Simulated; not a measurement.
# Calculations on CH9BOSi2

## 1. Relaxation

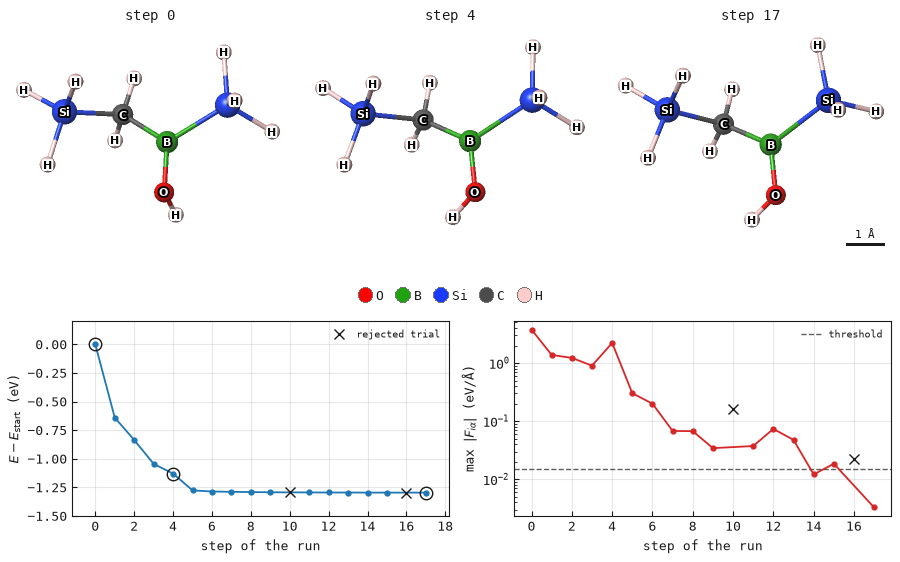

Frames of a relaxation of CH$_{9}$BOSi$_{2}$, marked on the history of the run. The picture is a ball-and-stick view, seen at a tilt.

The run was meant to prepare an end point of a later path (torsion) calculation, from a guessed geometry; whether the relaxed structure still is that end point isn't judged here.

The calculation used an electronic-structure code, RHF/6-31G.

The input:
```yaml
crystal:
  periodic: [false, false, false]
  atoms:
    - { symbol: O, position_ang: [-1.0196, 0.4721, 1.6067] }
    - { symbol: B, position_ang: [-0.3272, -0.2797, 0.6192] }
    - { symbol: Si, position_ang: [0.849, -1.6672, 1.2273] }
    - { symbol: C, position_ang: [-0.4339, 0.005, -0.9404] }
    - { symbol: Si, position_ang: [0.0788, 1.7112, -1.3754] }
    - { symbol: H, position_ang: [-1.9128, 0.0339, 1.7309] }
    - { symbol: H, position_ang: [1.948, -1.0657, 2.0937] }
    - { symbol: H, position_ang: [1.5504, -2.3122, 0.0818] }
    - { symbol: H, position_ang: [0.1262, -2.641, 2.0618] }
    - { symbol: H, position_ang: [0.0834, -0.7362, -1.5035] }
    - { symbol: H, position_ang: [-1.5903, -0.1061, -1.1818] }
    - { symbol: H, position_ang: [1.518, 1.861, -0.9905] }
    - { symbol: H, position_ang: [-0.7606, 2.7312, -0.6197] }
    - { symbol: H, position_ang: [-0.1222, 1.9643, -2.7813] }
basis:
  gaussian: { orbitals: "6-31G" }
hamiltonian:
  xc: hf
relax:
  f_tol: 0.015
  max_steps: 40
output:
  orbitals: {}
```

Run as
```bash
dft run input.yaml --threads 1 --pin off --max-ram 2048MiB --backend cpu --events-out ev --progress --plain --runs-dir out
```

> Describe the path.

The atom that moves furthest after the best rigid fit is H6 (0.66 Å). Largest moves by element: H 0.66 Å, O 0.48 Å, C 0.31 Å, Si 0.21 Å, B 0.20 Å. Near-neighbour distances that change, for instance: B2–Si3 1.918 → 2.058 Å, C4–Si5 1.834 → 1.935 Å, C4–H11 1.187 → 1.090 Å, O1–H6 1.003 → 0.950 Å. Bond angles that change, for instance: B2–O1–H6 106.8° → 122.5°, B2–C4–H11 104.4° → 111.9°, Si5–C4–H10 112.7° → 106.6°. Among other motions, groups turn about O1–B2 by about 85°, B2–C4 by about 25°. Over 15 accepted moves (17 points after the start) the energy falls by 1.295 eV. The largest force component goes from 3.8 to 0.0033 eV/Å. The line search rejected the trial steps at points 10, 16 of the run, counted from 0. The run took 70 s on 1 thread of Intel(R) Xeon(R) Platinum 8488C (Sapphire Rapids) (shared host), peak memory 0.17 GiB. From step 0 to 4: H6 moves most (0.61 Å), energy −1.129 eV. From step 4 to 17: H8 moves most (0.56 Å), energy −0.166 eV.

## 2. Relaxation

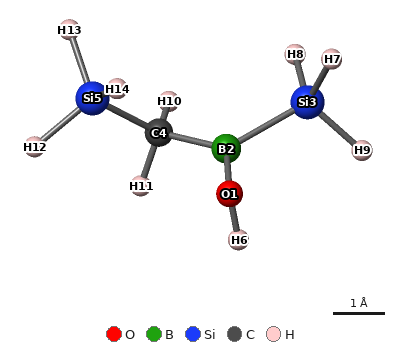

This is the input geometry for a relaxation of CH9BOSi2. Style: ball-and-stick. Shown at a tilt.

The run was meant to prepare an end point of a later path (torsion) calculation, from a guessed geometry; whether the relaxed structure still is that end point isn't judged here.

The calculation used RHF/6-31G.

Input
```yaml
crystal:
  periodic: [false, false, false]
  atoms:
    - { symbol: O, position_ang: [-1.0196, 0.4721, 1.6067] }
    - { symbol: B, position_ang: [-0.3272, -0.2797, 0.6192] }
    - { symbol: Si, position_ang: [0.849, -1.6672, 1.2273] }
    - { symbol: C, position_ang: [-0.4339, 0.005, -0.9404] }
    - { symbol: Si, position_ang: [0.0788, 1.7112, -1.3754] }
    - { symbol: H, position_ang: [-1.9128, 0.0339, 1.7309] }
    - { symbol: H, position_ang: [1.948, -1.0657, 2.0937] }
    - { symbol: H, position_ang: [1.5504, -2.3122, 0.0818] }
    - { symbol: H, position_ang: [0.1262, -2.641, 2.0618] }
    - { symbol: H, position_ang: [0.0834, -0.7362, -1.5035] }
    - { symbol: H, position_ang: [-1.5903, -0.1061, -1.1818] }
    - { symbol: H, position_ang: [-1.10855, 2.39952, -1.97398] }
    - { symbol: H, position_ang: [1.21737, 1.68679, -2.38493] }
    - { symbol: H, position_ang: [0.5665, 2.41221, -0.21275] }
basis:
  gaussian: { orbitals: "6-31G" }
hamiltonian:
  xc: hf
relax:
  f_tol: 0.015
  max_steps: 40
```

Run as
```bash
dft run input.yaml --threads 1 --pin off --max-ram 2048MiB --backend cpu --events-out ev --progress --plain --runs-dir out
```

Where does the relaxation end?

After 26 accepted moves (28 points after the start) the energy has fallen by 31.1 kcal/mol. Largest force component: 3.6 eV/Å at the start, 0.0085 eV/Å at the end. The line search rejected the trial steps at points 17, 23 of the run, counted from 0. The forces were under the threshold at step 24 (counted from 0), but the run went on from there. H14 moves most after the best rigid fit: 1.40 Å. Largest moves by element: H 1.40 Å, O 0.61 Å, Si 0.26 Å, B 0.23 Å, C 0.20 Å. Among the contacts that change: B2–Si3 1.918 → 2.058 Å, C4–Si5 1.834 → 1.935 Å, C4–H11 1.187 → 1.090 Å, O1–H6 1.003 → 0.950 Å. Among the angles between lasting bonds that change: B2–O1–H6 106.8° → 122.5°, B2–C4–H11 104.4° → 111.8°, Si5–C4–H10 112.7° → 106.7°. Among other motions, groups turn about O1–B2 by about 85°, C4–Si5 by about 55°, B2–C4 by about 20°.

The structure at the end:

```xyz
14

O    -1.4230    0.0371    1.4810
B    -0.4999   -0.4317    0.5720
Si    1.0042   -1.5639    1.4023
C    -0.6154   -0.0856   -0.9565
Si    0.1783    1.6263   -1.3857
H    -2.1757    0.5567    1.2222
H     1.5849   -0.9116    2.6169
H     2.1238   -1.8127    0.4357
H     0.4695   -2.9025    1.8139
H    -0.1148   -0.8255   -1.5739
H    -1.6546   -0.0377   -1.2832
H    -0.6144    2.7251   -0.7547
H     0.1854    1.8307   -2.8628
H     1.5790    1.7080   -0.8785
```

The end point in the same view:

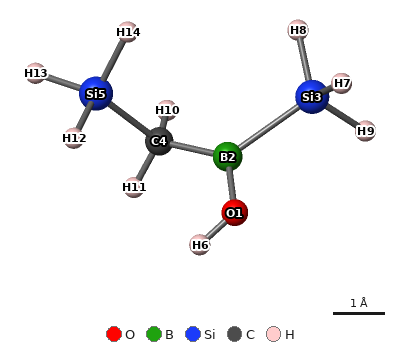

## 3. Path

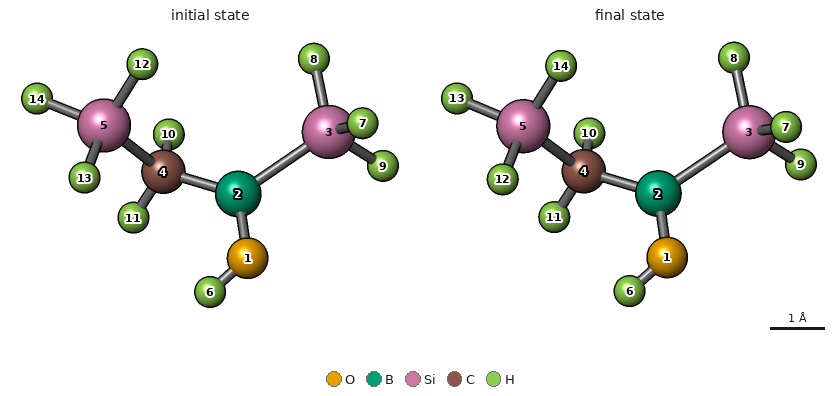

The two relaxed end points of a path for CH$_{9}$BOSi$_{2}$. A ball-and-stick model, seen face on.

Level of theory: RHF/6-31G.

Input
```yaml
crystal:
  periodic: [false, false, false]
  atoms:
    - { symbol: O, position_ang: [-1.269323, 0.071733, 1.641179] }
    - { symbol: B, position_ang: [-0.475369, -0.415194, 0.625879] }
    - { symbol: Si, position_ang: [1.050096, -1.63993, 1.264705] }
    - { symbol: C, position_ang: [-0.732833, -0.016564, -0.87177] }
    - { symbol: Si, position_ang: [0.141627, 1.641961, -1.351695] }
    - { symbol: H, position_ang: [-2.015143, 0.638067, 1.47862] }
    - { symbol: H, position_ang: [1.846047, -1.003877, 2.360864] }
    - { symbol: H, position_ang: [1.998255, -1.989799, 0.156181] }
    - { symbol: H, position_ang: [0.49233, -2.92654, 1.793527] }
    - { symbol: H, position_ang: [-0.361136, -0.773441, -1.556217] }
    - { symbol: H, position_ang: [-1.794502, 0.118466, -1.079808] }
    - { symbol: H, position_ang: [1.595864, 1.592242, -1.020252] }
    - { symbol: H, position_ang: [-0.475042, 2.776913, -0.59927] }
    - { symbol: H, position_ang: [-0.013669, 1.896566, -2.813141] }
basis:
  gaussian: { orbitals: "6-31G" }
hamiltonian:
  xc: hf
neb:
  order_check: false
  images: 7
  f_tol: 0.05
  max_iterations: 39
  initial_path: idpp
  final_atoms:
    - { symbol: O, position_ang: [-1.012054, 0.15727459, 1.79374476] }
    - { symbol: B, position_ang: [-0.40625718, -0.38507256, 0.6814684] }
    - { symbol: Si, position_ang: [1.07440719, -1.74923286, 1.10609101] }
    - { symbol: C, position_ang: [-0.82903026, 0.04979073, -0.76820364] }
    - { symbol: Si, position_ang: [0.07632662, 1.65896078, -1.34762209] }
    - { symbol: H, position_ang: [-1.72261329, 0.78555779, 1.73254055] }
    - { symbol: H, position_ang: [2.01236493, -1.24268669, 2.15558842] }
    - { symbol: H, position_ang: [1.88681474, -2.09725619, -0.10577432] }
    - { symbol: H, position_ang: [0.46703804, -3.0229178, 1.61215455] }
    - { symbol: H, position_ang: [-0.59907568, -0.71873073, -1.50014237] }
    - { symbol: H, position_ang: [-1.89822598, 0.25309762, -0.83409054] }
    - { symbol: H, position_ang: [-0.38005546, 2.82115353, -0.52608] }
    - { symbol: H, position_ang: [-0.23661353, 1.93447468, -2.77933727] }
    - { symbol: H, position_ang: [1.55417585, 1.52619012, -1.19153545] }
```

Launched with:
```bash
dft run input.yaml --threads 1 --pin off --max-ram 2048MiB --backend cpu --events-out ev --progress --plain --runs-dir out
```

> What barrier does the band find between them, and by what path?

The barrier is about 4.36 kJ/mol in both directions, with image 4 at the top; the ends have the same energy. The motion is a rotation about the C4–Si5 bond by about 120°. No bond forms or breaks between the ends. The band converged in 10 iterations, with a climbing image at the top. At the top, the vibrational analysis gives one imaginary mode (100i cm⁻¹), as a transition state must have.

Energies of the converged images:

```tsv
image	path (Å)	E (kJ/mol)
0	0.00	0.00
1	0.59	0.62
2	1.19	2.27
3	1.78	3.90
4	2.37	4.36
5	3.01	3.66
6	3.65	1.94
7	4.28	0.50
8	4.92	0.00
```

The geometry at the top of the path:

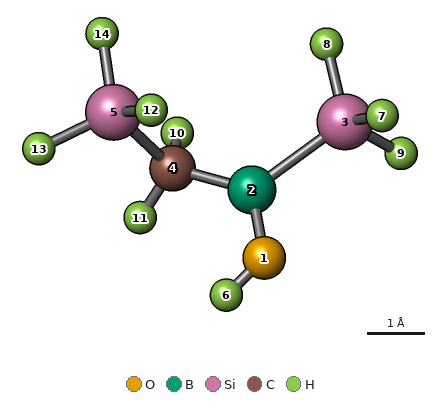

Cost: 4 min on 1 thread of Intel(R) Xeon(R) Platinum 8488C (Sapphire Rapids), with other jobs on the host, peak memory 0.17 GiB.
